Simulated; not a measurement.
# Metal on semiconductor: SiC/GaN/TiC, part 2 of 4

Is SiC/GaN/TiC a contact for electrons or for holes? The semiconductor is SiC zinc blende(111), undoped, with its far face capped by hydrogen, and the metal is TiC rock salt(111), with GaN wurtzite(0001) between them (whole bilayers). After relaxation the nearest pair at the metal is Ti–Ga at 2.92 Å, at a slant. The common net has a side of 3.097 Å, which strains the semiconductor by +0.0 %, the layer between by -3.8 % and the metal by +1.1 %, against typed lattice constants near PBE's. The first steps treat the bulk crystals alone.

PBE DFT, plane waves, PAW files (the session's first sound run).

So far. Step 2 (The strained electrode, electrode SiC zinc blende(111)): Little changed from the start: no atom moved by 0.005 Å and no cell edge by 0.1 %.

### Step 4. Relaxation

System of this step: SiC/GaN/TiC. The cell holds 20 atoms: 5 C, 3 Si, 4 N, 4 Ga, 3 Ti and 1 H. Cell: a = 3.097 Å, b = 3.097 Å, c = 39.496 Å, α = 90.0°, β = 90.0°, γ = 120.0°. Vacuum lies along c.

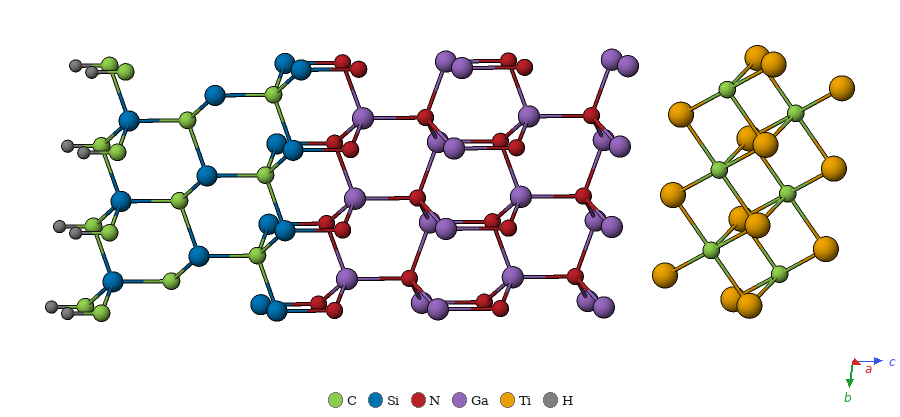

The cell of this step (carbon green, silicon blue, nitrogen red, gallium purple, titanium orange, hydrogen grey). Bonds to atoms that aren't drawn are left out. 1×3×1 cells are drawn. Some periodic images of atoms are drawn too.

The bonds at the contact set its dipole, and with it the barrier heights, so the interface is relaxed first in a short slab. The dipole correction removes the field between the unlike outer faces.

input.yaml

```yaml
crystal:
  lattice:
    - [3.097, 0.0, 0.0]
    - [-1.5485, 2.6820806755, 0.0]
    - [0.0, 0.0, 39.4964011777]
  atoms:
    - { symbol: C, position: [0.0, 0.0, 0.2025500998] }
    - { symbol: Si, position: [0.33333333, 0.66666667, 0.2185570466] }
    - { symbol: C, position: [0.33333333, 0.66666667, 0.2665778869] }
    - { symbol: Si, position: [0.66666667, 0.33333333, 0.2825848337] }
    - { symbol: C, position: [0.66666667, 0.33333333, 0.330605674] }
    - { symbol: Si, position: [0.0, 0.0, 0.3466126208] }
    - { symbol: "N", position: [0.0, 0.0, 0.3939587066] }
    - { symbol: Ga, position: [0.33333333, 0.66666667, 0.4107134966] }
    - { symbol: "N", position: [0.33333333, 0.66666667, 0.4620676088] }
    - { symbol: Ga, position: [0.0, 0.0, 0.4788223987] }
    - { symbol: "N", position: [0.0, 0.0, 0.5301765109] }
    - { symbol: Ga, position: [0.33333333, 0.66666667, 0.5469313008] }
    - { symbol: "N", position: [0.33333333, 0.66666667, 0.598285413] }
    - { symbol: Ga, position: [0.0, 0.0, 0.6150402029] }
    - { symbol: Ti, position: [0.33333333, 0.66666667, 0.671879351] }
    - { symbol: C, position: [0.66666667, 0.33333333, 0.7032719883] }
    - { symbol: Ti, position: [0.0, 0.0, 0.7346646256] }
    - { symbol: C, position: [0.33333333, 0.66666667, 0.7660572629] }
    - { symbol: Ti, position: [0.66666667, 0.33333333, 0.7974499002] }
    - { symbol: H, position: [0.0, 0.0, 0.1746994611] }
kpoints:
  mp_grid: { grid: [8, 8, 1] }
scf:
  occupations: { method: fermi_dirac, width: 0.1 }
  max_iter: 150
hamiltonian:
  xc: pbe
efield:
  axis: 3
  dipole_correction: true
relax:
  f_tol: 0.04
  max_steps: 60
output:
  forces: true
```

The run is started by

```
dft run input.yaml --threads 4 --pin off --max-ram 12288MiB --backend cpu --events-out ev --progress --plain --runs-dir out
```

Numbers of over 12 decimals in the logs are rounded to 6 here.

Output:

```text
[...]
Crystal: 20 atoms, lattice volume = 328.073 Å³
Basis set: ecut = 420 eV, 6395 PW (Γ), exchange–correlation on 48×48×540 points (8 copies of the dense FFT grid, shifted against one another)
Bands: 91, of which v1, the nominal top of the filled ones, is band 71 counted from 1 (70 counted from 0)
Symmetry: 6 space group operations
[...]
k-points: 10 of 64 (time reversal used)
[...]
SCF iter   1: F=—  HF=-27352.369230 eV  |F-HF|=—  |Δ(HF+E_count)|=         —  Δρ=1.19e-2  dr2=1.52e1  ethr=1.77e-3  p=-0.043 e·Å  D=-2.36e-2 V/Å  ΔV_dip=0.93 eV  dr2_dipole=1.08e1  V_vac-E_F(+/−)=4.28/3.35 eV  ⟨swp⟩=7.7  Hψ=4412  notcnv=0  defer=8
efield: sawtooth ramp at fractional position 0.9361 (placed from the atoms, in the widest stretch of the axis that holds none; the zero of the levels goes with the place), width 0.1000; the density the first Hamiltonian is built on has a dipole p = -0.043 e·Å; the dipole correction subtracts the counter field D = -2.36e-2 V/Å, which shifts the + side's vacuum level by +0.93 eV against the − side's; the planar-averaged density in the ramp window peaks in size at 8.5e-5 e/Å³
[...]
SCF iter   2: F=—  HF=-27948.441027 eV  |F-HF|=—  |Δ(HF+E_count)|=    5.96e2  Δρ=7.54e-1  dr2=1.15e5  ethr=1.77e-3  p=-1.398 e·Å  D=-7.71e-1 V/Å  ΔV_dip=30.46 eV  dr2_dipole=1.36e5  V_vac-E_F(+/−)=20.18/-10.27 eV  ⟨swp⟩=35.3  Hψ=22245  notcnv=0  defer=64  recentre
[...]
SCF iter  17: F=-27351.919507 eV  HF=-27351.919532 eV  |F-HF|=2.54e-5  |Δ(HF+E_count)|=   2.36e-5  Δρ=4.59e-5  dr2=2.52e-5  ethr=2.84e-8  p=-0.109 e·Å  D=-6.00e-2 V/Å  ΔV_dip=2.37 eV  dr2_dipole=6.38e-6  V_vac-E_F(+/−)=4.50/2.12 eV  ⟨swp⟩=4.2  Hψ=3969  notcnv=0
WARN: efield: at this solve's end the planar-averaged density reaches 7.33e-5 e/Å³ inside the ramp window [0.9108, 0.0614] (bound 1e-5 e/Å³), and -1.59e-5 e/Å³ on another of its planes; the window's nearer edge stands 4.48 Å from this solve's nearest atom along the axis. Its work functions, free energy, forces, stress, dipole, levels and responses can be off, and this figure does not tell by how much. A short vacuum, a low `basis.ecutwfc` or `basis.ecutrho_ratio` and negative occupations (`scf.occupations.method`) can put density there. See the manual's quickstart, § The vacuum guard
SCF 1 converged in 17 iterations: F = -27351.919507 eV  dr2 = 2.52e-5
[...]
relax step   1: F+E_penalty+E_count = -27351.91950703 eV  Δ(F+E_penalty+E_count) = +0.000e0 eV  max|allowed force component| = 2.014e0 eV/Å  Δτ_max = 0.0000 Å  (17 SCF iters, dr2 threshold 4.00e-5 eV, accepted)
[...]
SCF iter   1: F=—  HF=-27352.686160 eV  |F-HF|=—  |Δ(HF+E_count)|=         —  Δρ=1.20e-2  dr2=3.51e0  ethr=2.48e-3  p=-0.109 e·Å  D=-6.00e-2 V/Å  ΔV_dip=2.37 eV  dr2_dipole=9.25e-1  V_vac-E_F(+/−)=4.51/2.14 eV  ⟨swp⟩=1.0  Hψ=3744  notcnv=0  defer=18
efield: sawtooth ramp at fractional position 0.9361 (handed on by an earlier solve), width 0.1000; the density the first Hamiltonian is built on has a dipole p = -0.109 e·Å; the dipole correction subtracts the counter field D = -6.00e-2 V/Å, which shifts the + side's vacuum level by +2.37 eV against the − side's; the planar-averaged density in the ramp window peaks in size at 4.8e-5 e/Å³
[...]
SCF iter   2: F=—  HF=-27352.648117 eV  |F-HF|=—  |Δ(HF+E_count)|=   3.80e-2  Δρ=8.20e-3  dr2=5.15e-1  ethr=2.48e-3  p=-0.157 e·Å  D=-8.67e-2 V/Å  ΔV_dip=3.43 eV  dr2_dipole=9.47e-2  V_vac-E_F(+/−)=4.31/0.88 eV  ⟨swp⟩=6.7  Hψ=2141  notcnv=0  defer=25
[...]
SCF iter   8: F=-27352.544678 eV  HF=-27352.544684 eV  |F-HF|=5.74e-6  |Δ(HF+E_count)|=   4.85e-5  Δρ=6.34e-5  dr2=3.45e-5  ethr=7.09e-8  p=-0.117 e·Å  D=-6.44e-2 V/Å  ΔV_dip=2.54 eV  dr2_dipole=2.53e-8  V_vac-E_F(+/−)=4.48/1.94 eV  ⟨swp⟩=3.0  Hψ=3346  notcnv=0
[...]
SCF 2 converged in 8 iterations: F = -27352.544678 eV  dr2 = 3.45e-5
relax step   2: F+E_penalty+E_count = -27352.54467834 eV  Δ(F+E_penalty+E_count) = -6.252e-1 eV  max|allowed force component| = 1.216e0 eV/Å  Δτ_max = 0.1902 Å  (8 SCF iters, dr2 threshold 1.00e-4 eV, accepted)
[...]
SCF iter   7: F=-27352.737707 eV  HF=-27352.737713 eV  |F-HF|=6.14e-6  |Δ(HF+E_count)|=   4.12e-5  Δρ=5.75e-5  dr2=1.87e-5  ethr=3.81e-8  p=-0.118 e·Å  D=-6.51e-2 V/Å  ΔV_dip=2.57 eV  dr2_dipole=3.98e-6  V_vac-E_F(+/−)=4.44/1.87 eV  ⟨swp⟩=4.1  Hψ=2560  notcnv=0
[...]
SCF 3 converged in 7 iterations: F = -27352.737707 eV  dr2 = 1.87e-5
relax step   3: F+E_penalty+E_count = -27352.73770732 eV  Δ(F+E_penalty+E_count) = -1.930e-1 eV  max|allowed force component| = 8.494e-1 eV/Å  Δτ_max = 0.1368 Å  (7 SCF iters, dr2 threshold 9.25e-5 eV, accepted)
[...]
relax step   4: F+E_penalty+E_count = -27352.76686545 eV  Δ(F+E_penalty+E_count) = -2.916e-2 eV  max|allowed force component| = 3.461e-1 eV/Å  Δτ_max = 0.0634 Å  (6 SCF iters, dr2 threshold 1.00e-4 eV, accepted)
[...]
relax step   5: F+E_penalty+E_count = -27352.77038351 eV  Δ(F+E_penalty+E_count) = -3.518e-3 eV  max|allowed force component| = 5.198e-2 eV/Å  Δτ_max = 0.0202 Å  (6 SCF iters, dr2 threshold 1.99e-5 eV, accepted)
SCF iter   1: F=—  HF=-27352.771177 eV  |F-HF|=—  |Δ(HF+E_count)|=         —  Δρ=5.35e-4  dr2=7.37e-3  ethr=7.55e-5  p=-0.117 e·Å  D=-6.43e-2 V/Å  ΔV_dip=2.54 eV  dr2_dipole=2.31e-3  V_vac-E_F(+/−)=4.45/1.91 eV  ⟨swp⟩=3.6  Hψ=1295  notcnv=0  defer=44
[...]
SCF iter   7: F=-27352.770759 eV  HF=-27352.770759 eV  |F-HF|=2.93e-8  |Δ(HF+E_count)|=   1.36e-7  Δρ=2.95e-6  dr2=7.19e-8  ethr=7.09e-11  p=-0.116 e·Å  D=-6.40e-2 V/Å  ΔV_dip=2.53 eV  dr2_dipole=6.53e-9  V_vac-E_F(+/−)=4.45/1.92 eV  ⟨swp⟩=5.0  Hψ=2883  notcnv=0
[...]
SCF 6 converged in 7 iterations: F = -27352.770759 eV  dr2 = 7.19e-8
relax step   6: F+E_penalty+E_count = -27352.77075938 eV  Δ(F+E_penalty+E_count) = -3.759e-4 eV  max|allowed force component| = 1.450e-2 eV/Å  Δτ_max = 0.0063 Å  (7 SCF iters, accepted)
NSCF: frozen V_eff on 10 k-points
the band table was solved once a step of the walk had ended and its energy, with any forces and stress, was formed, with the checks that follow a solve (5402 applications of the Hamiltonian). They found nothing against the state; the energy, forces and stress were not computed again (output.eigenvalues in the input reference)
SCF converged after 7 iterations
Free energy (F): -27352.770759 eV
[...]
Internal energy: -27352.640780 eV  (E = F + TS)
E sigma→0 (E₀):  -27352.705770 eV
Entropy (-TS):   -0.129979 eV (-6.499 meV/atom)
Fermi energy:    7.041467 eV
Dipole field:    D = -0.064035 V/Å  (p = -0.116099 e·Å, saw-weighted, corrected)
Work function:   Φ+ = 4.4517 eV   Φ− = 1.9239 eV
Levels:          The Fermi level and band energies are counted from a zero that moves with the ramp; work functions are not
Vacuum region:   at the solve's end the planar-averaged density reaches 6.08e-5 e/Å³ inside the ramp window [0.9108, 0.0614] (bound 1e-5 e/Å³), and -1.31e-5 e/Å³ on another of its planes
[...]
--- Forces (eV/Å), atoms counted from 1 ---
  atom   1  C      0.00000000    -0.00000000    -0.00126509
  atom   2  Si     0.00000000     0.00000000     0.00348871
  atom   3  C      0.00000000    -0.00000000    -0.00813938
  atom   4  Si     0.00000000     0.00000000     0.01416706
  atom   5  C      0.00000000    -0.00000000    -0.00652913
  atom   6  Si     0.00000000     0.00000000    -0.00184812
  atom   7  N     -0.00000000    -0.00000000     0.00718451
  atom   8  Ga     0.00000000     0.00000000    -0.00886623
  atom   9  N      0.00000000     0.00000000     0.00474812
  atom  10  Ga    -0.00000000    -0.00000000    -0.00118092
  atom  11  N      0.00000000    -0.00000000    -0.00330339
  atom  12  Ga     0.00000000     0.00000000     0.01000172
  atom  13  N     -0.00000000     0.00000000    -0.01449900
  atom  14  Ga    -0.00000000    -0.00000000     0.00798983
  atom  15  Ti     0.00000000    -0.00000000    -0.00102224
  atom  16  C      0.00000000     0.00000000    -0.00056729
  atom  17  Ti    -0.00000000     0.00000000    -0.00252865
  atom  18  C      0.00000000    -0.00000000    -0.00280216
  atom  19  Ti     0.00000000     0.00000000     0.00372500
  atom  20  H      0.00000000     0.00000000     0.00128668
  max |Σ_I F_I| component: 4.00e-5 eV/Å
--- Band table (eV; the first three rows and the last of 10) ---
  k-point 0: bands = [... 67 lower, 5.8454, 5.8454, 6.5679, 7.5002, 7.5002, 7.5717, 7.7148, 8.2461, ... 16 higher]
  k-point 1: bands = [... 67 lower, 5.6482, 5.9460, 6.6531, 7.1637, 7.6911, 7.6975, 8.1064, 8.2576, ... 16 higher]
  k-point 2: bands = [... 67 lower, 5.2131, 5.8264, 6.2918, 6.7972, 7.8918, 8.1502, 8.2344, 8.4661, ... 16 higher]
  k-point 9: bands = [... 67 lower, 4.3586, 5.6159, 6.7664, 7.1443, 7.6103, 8.5652, 8.5859, 8.7285, ... 16 higher]
--- Relaxed structure (6 steps of the walk, 6 accepted, 0 SCFs on fresh bases) ---
  F+E_penalty+E_count = -27352.77075938 eV   max|allowed force component| = 1.450e-2 eV/Å
  atoms:
    - { symbol: C, position: [4.088210944549463e-17, -4.108142517000066e-17, 0.204581] }
    - { symbol: Si, position: [0.333333, 0.666667, 0.219618] }
    - { symbol: C, position: [0.333333, 0.666667, 0.267691] }
    - { symbol: Si, position: [0.666667, 0.333333, 0.283342] }
    - { symbol: C, position: [0.666667, 0.333333, 0.331779] }
    - { symbol: Si, position: [3.723040822363303e-17, -4.212476837624684e-17, 0.346730] }
    - { symbol: N, position: [3.348577935078032e-17, -4.3194662339919055e-17, 0.392112] }
    - { symbol: Ga, position: [0.333333, 0.666667, 0.411668] }
    - { symbol: N, position: [0.333333, 0.666667, 0.459981] }
    - { symbol: Ga, position: [3.808862503470603e-17, -4.187956357308313e-17, 0.479389] }
    - { symbol: N, position: [3.247073353617463e-17, -4.348467542980639e-17, 0.527798] }
    - { symbol: Ga, position: [0.333333, 0.666667, 0.547162] }
    - { symbol: N, position: [0.333333, 0.666667, 0.595600] }
    - { symbol: Ga, position: [3.932115000398871e-17, -4.1527413581859503e-17, 0.616253] }
    - { symbol: Ti, position: [0.333333, 0.666667, 0.674750] }
    - { symbol: C, position: [0.666667, 0.333333, 0.701746] }
    - { symbol: Ti, position: [3.557079332438544e-17, -4.259894406174615e-17, 0.733911] }
    - { symbol: C, position: [0.333333, 0.666667, 0.767707] }
    - { symbol: Ti, position: [0.666667, 0.333333, 0.793111] }
    - { symbol: H, position: [4.0589422320963916e-17, -4.1165050062723726e-17, 0.176577] }
```

The job ended after 78 s (4 threads of Arm Neoverse V1, shared host; peak memory 1.1 GiB; 5.1 min of CPU time).

This run has no spin polarisation although its electron count is odd.

The steps of the relaxation:

```
step  energy less that of the first step (eV)  largest force component (eV/Å)
   1                                   0.0000                          2.0140
   2                                  -0.6252                          1.2163
   3                                  -0.8182                          0.8494
   4                                  -0.8474                          0.3461
   5                                  -0.8509                          0.0520
   6                                  -0.8513                          0.0145
```

The run keeps the 6 symmetry operations that it works with, so distortions that break them were not tested.

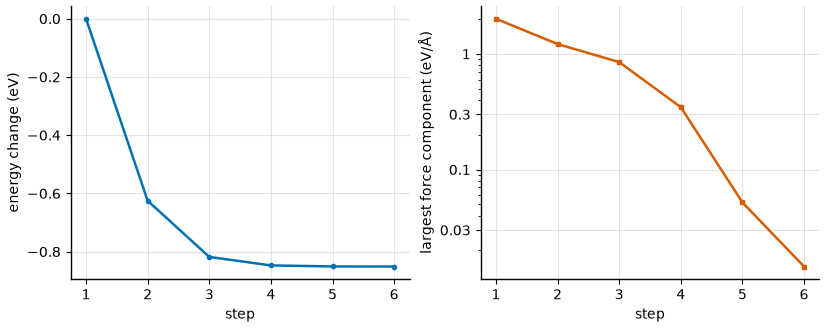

Energy and largest force along the relaxation.

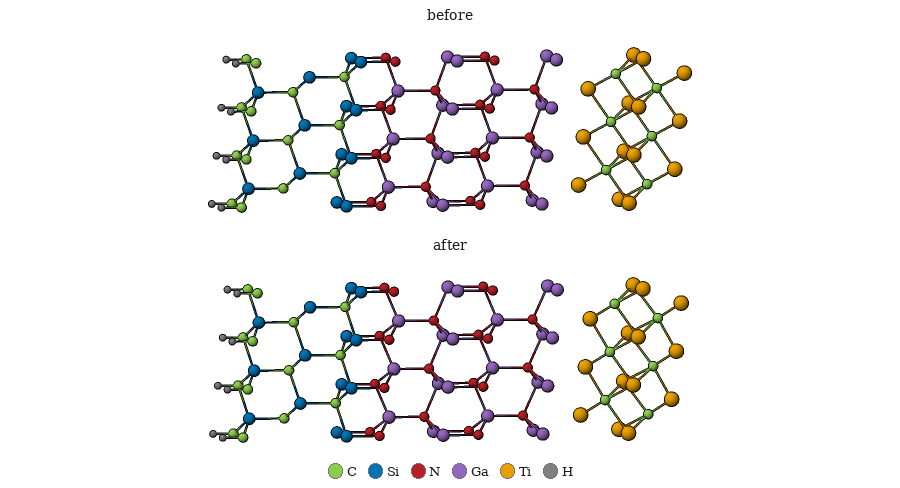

Before and after, at one scale. Bonds to atoms that aren't drawn are left out.

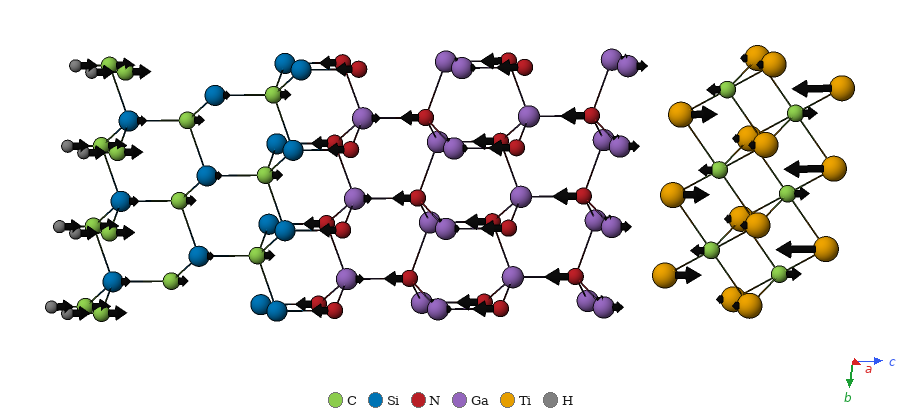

Displacements in the relaxation, exaggerated; the longest in the cell stands for 0.17 Å. Bonds to atoms that aren't drawn are left out. 1×3×1 cells are drawn. Some periodic images of atoms are drawn too.

The atoms that moved most (Å):

```
atom     dx     dy      dz  length
Ti19  0.000  0.000  -0.171   0.171
Ti15  0.000  0.000   0.113   0.113
 N13  0.000  0.000  -0.106   0.106
 N11  0.000  0.000  -0.094   0.094
  N9  0.000  0.000  -0.082   0.082
  C1  0.000  0.000   0.080   0.080
 H20  0.000  0.000   0.074   0.074
  N7  0.000  0.000  -0.073   0.073
```

The relaxed structure:

```cif
data_structure
_symmetry_space_group_name_H-M 'P 1'
_symmetry_Int_Tables_number 1
_cell_length_a 3.0970
_cell_length_b 3.0970
_cell_length_c 39.4964
_cell_angle_alpha 90.000
_cell_angle_beta 90.000
_cell_angle_gamma 120.000
_cell_volume 328.07
loop_
_atom_site_label
_atom_site_type_symbol
_atom_site_fract_x
_atom_site_fract_y
_atom_site_fract_z
_atom_site_occupancy
C1 C 0.00000 0.00000 0.20458 1
Si2 Si 0.33333 0.66667 0.21962 1
C3 C 0.33333 0.66667 0.26769 1
Si4 Si 0.66667 0.33333 0.28334 1
C5 C 0.66667 0.33333 0.33178 1
Si6 Si 0.00000 0.00000 0.34673 1
N7 N 0.00000 0.00000 0.39211 1
Ga8 Ga 0.33333 0.66667 0.41167 1
N9 N 0.33333 0.66667 0.45998 1
Ga10 Ga 0.00000 0.00000 0.47939 1
N11 N 0.00000 0.00000 0.52780 1
Ga12 Ga 0.33333 0.66667 0.54716 1
N13 N 0.33333 0.66667 0.59560 1
Ga14 Ga 0.00000 0.00000 0.61625 1
Ti15 Ti 0.33333 0.66667 0.67475 1
C16 C 0.66667 0.33333 0.70175 1
Ti17 Ti 0.00000 0.00000 0.73391 1
C18 C 0.33333 0.66667 0.76771 1
Ti19 Ti 0.66667 0.33333 0.79311 1
H20 H 0.00000 0.00000 0.17658 1
```

Numbers from this step:

| Quantity | Value |
| --- | --- |
| free energy | -27352.7708 eV |
| Fermi energy | 7.041 eV |

The largest force component on a free atom ends at 0.015 eV/Å. At one or more of this run's solves the program warned of density in the dipole ramp over its bound, where dipole, forces and levels can be off.

(Continued in part 3 of 4.)

[Logs are printed without paths, hosts, clocks, repeated set-up lines and the standing remarks that a program may print on its own settings, such as how far it seeks lower states.]

[Hosts, paths, dates, database ids (printed as entryN), source tags and the programs' standing remarks are cut or masked in the printed files.]
